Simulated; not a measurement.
# Phonons of CaI₂

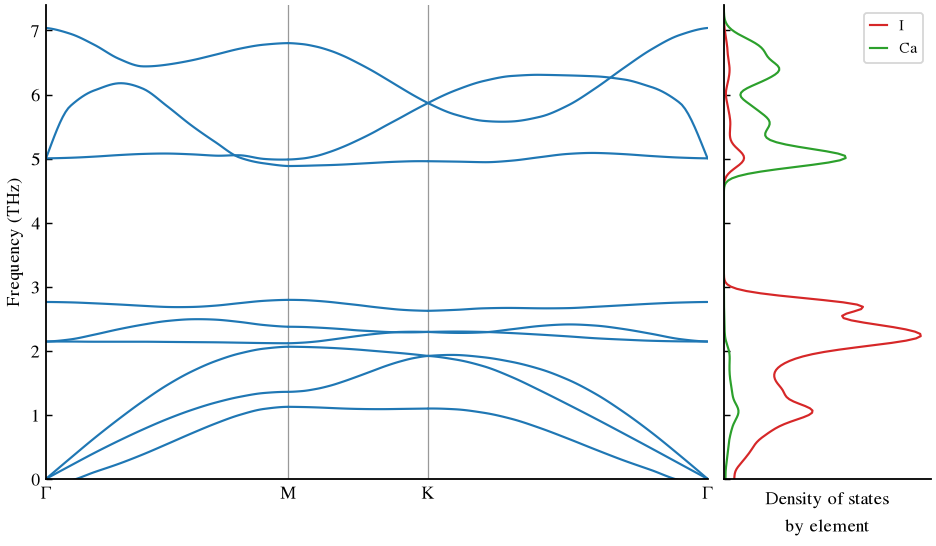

A single layer of CaI₂ with a hexagonal cell, 3.5 Å from its lowest to its highest nuclei, with a = 4.346 Å in the plane. The phonons were computed with LDA by density-functional perturbation theory on 3 × 3 × 1 wavevectors (a plane-wave cutoff of 420 eV and 6 × 6 × 1 k-points). The density of states beside it is slightly smoothed.

With three atoms in the primitive cell there are nine branches, three of them acoustic. On the lines shown the spectrum ends at 7.04 THz, at Γ. A gap from 2.79 to 4.88 THz parts the lower 6 branches from the upper 3. Under the gap I carries about 95 % of the kinetic energy, over it Ca carries about 90 %.

Cost of the run (DFPT phonons, LDA, CaI2, 3 atoms, k-mesh 6×6×1, cutoff 420 eV, q-mesh 3×3×1): 71 s of wall time on 8 threads of Arm Neoverse V2, shared host.
